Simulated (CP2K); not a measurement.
# CF4 (tetrafluoromethane) at PBE0/aug-cc-pVDZ

Aim: the energy change on altering one bond length of CF4 (tetrafluoromethane) at PBE0/aug-cc-pVDZ, from 2 runs. 

The results are computed with CP2K 2026.2.

### Step 1. The structure to begin with

CF4: 5 atoms, total charge 0, spin state singlet. As SMILES, `FC(F)(F)F`. Geometry: relaxed at PBE0-D4/def2-TZVP.

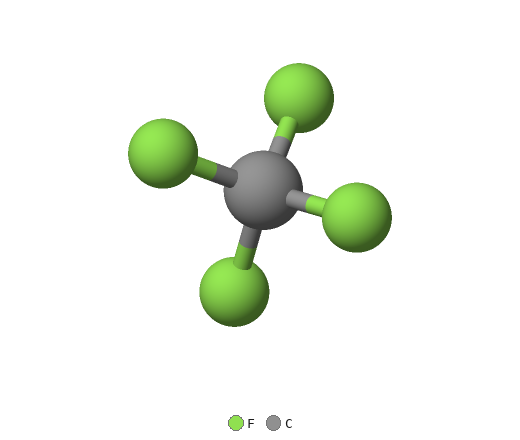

The structure, seen from a chosen angle (fluorine green, carbon grey).

### Step 2. A single-point energy at PBE0/aug-cc-pVDZ

File molecule.inp:

```
&FORCE_EVAL
  METHOD QUICKSTEP
  &DFT
    BASIS_SET_FILE_NAME ./aug_cc_pvdz.basis
    POTENTIAL_FILE_NAME POTENTIAL
    ! Quickstep
    &QS
      METHOD GAPW
      EPS_DEFAULT 1.0E-10
    &END QS
    &MGRID
      CUTOFF 280
      REL_CUTOFF 50
      NGRIDS 4
    &END MGRID
    &POISSON
      PERIODIC NONE
      POISSON_SOLVER MULTIPOLE
    &END POISSON
    &SCF
      SCF_GUESS ATOMIC
      EPS_SCF 1.0E-07
      MAX_SCF 150
      ADDED_MOS 3
      &DIAGONALIZATION
        ALGORITHM STANDARD
      &END DIAGONALIZATION
      &MIXING
        METHOD DIRECT_P_MIXING
        ALPHA 0.4
      &END MIXING
    &END SCF
    &XC
      &XC_FUNCTIONAL
        &HYB_GGA_XC_PBEH
        &END HYB_GGA_XC_PBEH
      &END XC_FUNCTIONAL
      &HF
        FRACTION 0.25
        &SCREENING
          EPS_SCHWARZ 1.0E-10
        &END SCREENING
        &MEMORY
          MAX_MEMORY 1050
        &END MEMORY
      &END HF
    &END XC
    ! extra output
    &PRINT
      &MOMENTS
        PERIODIC F
        REFERENCE COM
        MAX_MOMENT 1
      &END MOMENTS
      &MO ON
        ENERGIES T
        OCCUPATION_NUMBERS T
        NDIGITS 6
        &EACH
          QS_SCF 0
        &END EACH
        ADD_LAST NUMERIC
      &END MO
      &LOWDIN ON
      &END LOWDIN
      &HIRSHFELD OFF
      &END HIRSHFELD
      &MO_MOLDEN ON
        NDIGITS 8
      &END MO_MOLDEN
    &END PRINT
  &END DFT
  ! structure
  &SUBSYS
    &CELL
      ABC 10.6 10.6 10.6
      PERIODIC NONE
    &END CELL
    &COORD
      F      4.296200     5.116800     6.277850
      C      5.156300     5.076800     5.280050
      F      6.303800     4.590200     5.708450
      F      4.682300     4.305500     4.322150
      F      5.342900     6.294500     4.811650
    &END COORD
    &KIND F
      BASIS_SET aug-cc-pVDZ
      POTENTIAL ALL
      LEBEDEV_GRID 194
      RADIAL_GRID 100
    &END KIND
    &KIND C
      BASIS_SET aug-cc-pVDZ
      POTENTIAL ALL
      LEBEDEV_GRID 194
      RADIAL_GRID 100
    &END KIND
  &END SUBSYS
&END FORCE_EVAL
&GLOBAL
  PROJECT_NAME molecule
  RUN_TYPE ENERGY
  PRINT_LEVEL MEDIUM
&END GLOBAL
```

On the command line:

```bash
$ OMP_NUM_THREADS=1 cp2k.psmp molecule.inp > molecule.out
```

Standard output:

```text
CP2K| version string:                                       CP2K version 2026.2
[...]
 GLOBAL| Method name                                                        CP2K
[...]
 GLOBAL| Run type                                                         ENERGY
[...]
 DFT| Spin restricted Kohn-Sham (RKS) calculation                            RKS
 DFT| Multiplicity                                                             1
[...]
 DFT| Charge                                                                   0
[...]
 FUNCTIONAL| HYB_GGA_XC_PBEH:
[...]
 QS| Method:                                                                GAPW
[...]
 QS| Density cutoff [a.u.]:                                                140.0
[...]
 QS| Relative density cutoff [a.u.]:                                        25.0
[...]
                             - Atoms:                                          5
[...]
                             - Spherical basis functions:                    115
[...]
 Number of electrons:                                                         42
[...]
     1 P_Mix/Diag. 0.40E+00   12.4     0.94991620      -438.0718596029 -4.38E+02
[...]
    14 DIIS/Diag.  0.21E-07    2.5     0.00000004      -437.1339343953 -1.76E-12
  *** SCF run converged in    14 steps ***
[...]
  Overlap energy of the core charge distribution:               0.00000012510634
  Self energy of the core charge distribution:               -447.36630535824401
  Core Hamiltonian energy:                                    -26.20260607164241
  Hartree energy:                                              57.15082413253900
  Exchange-correlation energy:                                -12.10173213406754
  Hartree-Fock Exchange energy:                               -11.34862537461499
[...]
                     Mulliken Population Analysis
 #  Atom  Element  Kind  Atomic population                           Net charge
       1     F        1          9.383119                             -0.383119
       2     C        2          4.467432                              1.532568
       3     F        1          9.383146                             -0.383146
       4     F        1          9.383198                             -0.383198
       5     F        1          9.383105                             -0.383105
 # Total charge                             42.000000                  0.000000
[...]
  Dipole moment [Debye]
    X=  0.2070506E-03 Y=  0.7434226E-03 Z=  0.2973566E-03  Total=      0.0008270
 ENERGY| Total FORCE_EVAL ( QS ) energy [hartree]           -437.133934395311542
[...]
```

It took 47 s on 1 thread of AMD EPYC 7R43 (Zen 3), shared host; peak memory 0.76 GiB.

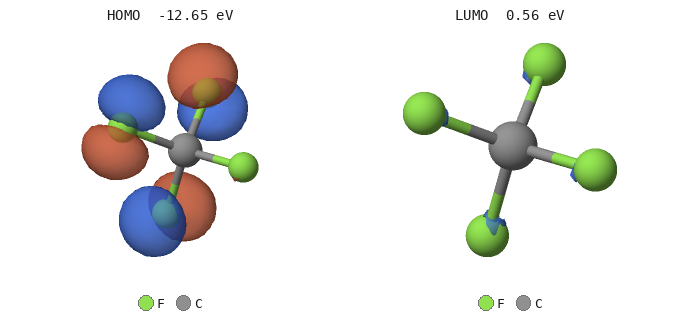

Frontier orbitals of this run, surfaces at ±0.2 Å^-3/2.

### Step 3. The distorted shape, same level

File mol.inp:

```
&FORCE_EVAL
   METHOD QS
   &DFT
      BASIS_SET_FILE_NAME ./aug_cc_pvdz.basis
      POTENTIAL_FILE_NAME POTENTIAL
      &QS
         METHOD GAPW
         EPS_DEFAULT 1.0E-10
      &END
      &MGRID
         CUTOFF 280
         REL_CUTOFF 50
         NGRIDS 4
      &END
      ! no periodic images
      &POISSON
         PERIODIC NONE
         POISSON_SOLVER MULTIPOLE
      &END
      &SCF
         SCF_GUESS ATOMIC
         EPS_SCF 1.0E-07
         MAX_SCF 150
         ADDED_MOS 5
         &DIAGONALIZATION
            ALGORITHM STANDARD
         &END
         &MIXING
            METHOD DIRECT_P_MIXING
            ALPHA 0.4
         &END
      &END
      &XC
         &XC_FUNCTIONAL
            &HYB_GGA_XC_PBEH
            &END
         &END
         ! exact exchange
         &HF
            FRACTION 0.25
            &SCREENING
               EPS_SCHWARZ 1.0E-10
            &END
            &MEMORY
               MAX_MEMORY 1050
            &END
         &END
      &END
      ! extra output
      &PRINT
         &MOMENTS
            PERIODIC F
            REFERENCE COM
            MAX_MOMENT 1
         &END
         &MO ON
            ENERGIES T
            OCCUPATION_NUMBERS T
            NDIGITS 6
            &EACH
               QS_SCF 0
            &END
            ADD_LAST NUMERIC
         &END
         &LOWDIN ON
         &END
         &HIRSHFELD OFF
         &END
      &END
   &END
   &SUBSYS
      &CELL
         ABC 10.6 10.8 10.8
         PERIODIC NONE
      &END
      &COORD
         F      4.296200     5.332491     6.521530
         C      5.156300     5.292491     5.523730
         F      6.303800     4.805891     5.952130
         F      4.540105     4.289809     4.278470
         F      5.342900     6.510191     5.055330
      &END
      &KIND F
         BASIS_SET aug-cc-pVDZ
         POTENTIAL ALL
         LEBEDEV_GRID 194
         RADIAL_GRID 100
      &END
      &KIND C
         BASIS_SET aug-cc-pVDZ
         POTENTIAL ALL
         LEBEDEV_GRID 194
         RADIAL_GRID 100
      &END
   &END
&END
&GLOBAL
   PROJECT mol
   RUN_TYPE ENERGY
   PRINT_LEVEL MEDIUM
&END
```

On the command line:

```bash
$ OMP_NUM_THREADS=1 cp2k.psmp mol.inp > mol.out
```

Standard output:

```text
CP2K| version string:                                       CP2K version 2026.2
[...]
 GLOBAL| Method name                                                        CP2K
[...]
 GLOBAL| Run type                                                         ENERGY
[...]
 DFT| Spin restricted Kohn-Sham (RKS) calculation                            RKS
 DFT| Multiplicity                                                             1
[...]
 DFT| Charge                                                                   0
[...]
 FUNCTIONAL| HYB_GGA_XC_PBEH:
[...]
 QS| Method:                                                                GAPW
[...]
 QS| Density cutoff [a.u.]:                                                140.0
[...]
 QS| Relative density cutoff [a.u.]:                                        25.0
[...]
                             - Atoms:                                          5
[...]
                             - Spherical basis functions:                    115
[...]
 Number of electrons:                                                         42
[...]
     1 P_Mix/Diag. 0.40E+00   11.2     0.96279678      -437.6825003733 -4.38E+02
[...]
    16 DIIS/Diag.  0.85E-07    2.2     0.00000003      -437.0776145583  2.84E-13
  *** SCF run converged in    16 steps ***
[...]
  Overlap energy of the core charge distribution:               0.00000009386502
  Self energy of the core charge distribution:               -447.36630535824401
  Core Hamiltonian energy:                                    -26.82148032526349
  Hartree energy:                                              57.68094754813018
  Exchange-correlation energy:                                -12.01633327606524
  Hartree-Fock Exchange energy:                               -11.29358884702599
[...]
                     Mulliken Population Analysis
 #  Atom  Element  Kind  Atomic population                           Net charge
       1     F        1          9.326306                             -0.326306
       2     C        2          4.552505                              1.447495
       3     F        1          9.326355                             -0.326355
       4     F        1          9.468568                             -0.468568
       5     F        1          9.326266                             -0.326266
 # Total charge                             42.000000                 -0.000000
[...]
  Dipole moment [Debye]
    X=  0.6202605E+00 Y=  0.1008877E+01 Z=  0.1252742E+01  Total=      1.7239252
 ENERGY| Total FORCE_EVAL ( QS ) energy [hartree]           -437.077614558314792
[...]
```

Run time: 48 s. Hardware: 1 thread of AMD EPYC 7R43 (Zen 3), shared host; peak memory 0.86 GiB.

### Step 4. Outcome

Level: PBE0/aug-cc-pVDZ.

| quantity | value |
| --- | --- |
| first shape: total energy | -437.13393 Eh |
| first shape: dipole moment | 0.00 D |
| first shape: HOMO energy | -12.65 eV |
| first shape: LUMO energy | 0.56 eV |
| first shape: HOMO–LUMO gap | 13.22 eV |
| distorted shape: total energy | -437.07761 Eh |
| distorted shape: dipole moment | 1.72 D |
| distorted shape: HOMO energy | -11.55 eV |
| distorted shape: LUMO energy | -1.96 eV |
| distorted shape: HOMO–LUMO gap | 9.59 eV |
| energy change with the C2–F4 bond stretched from 1.318 to 1.713 Å | 1.533 eV |

With the C2–F4 bond stretched from 1.318 to 1.713 Å the energy rises by 1.53 eV (35 kcal/mol). The first shape isn't relaxed at this level, so the change isn't measured from a minimum.
